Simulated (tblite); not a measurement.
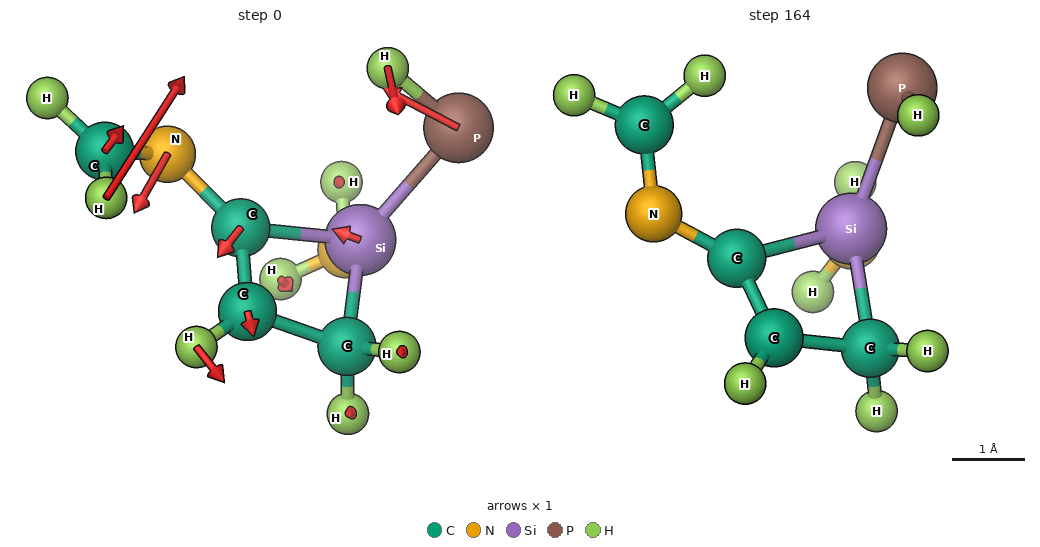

The structure of C4H8N2PSi (multiplicity 2) before (left) and after (right) a relaxation, at one scale. The red arrows give the displacements, at their true length.

A ball-and-stick model, seen at a tilt.

Computed with GFN2-xTB geometry optimisation, gas phase in tblite. 

### What changed between the two?

After 164 geometry steps the energy has fallen by 97.3 kJ/mol. The atom that moves furthest after the best rigid fit is an H atom (2.39 Å). By element the largest moves are H 2.39 Å, P 1.22 Å, N 1.14 Å, C 0.61 Å, Si 0.45 Å. Among the contacts that change: C–N 1.465 → 1.344 Å, C–Si 1.849 → 1.934 Å, C–Si 1.888 → 1.954 Å, C–C 1.548 → 1.497 Å. Bond angles that change, for instance: Si–N–H 108.0° → 120.3°, Si–N–H 107.4° → 118.8°, C–Si–N 110.1° → 120.7°. Among other motions, torsion angles change about C–N by about 125°, P–Si by about 80°. The run took 1.5 s on 1 thread of Arm Neoverse V1, on a shared host.
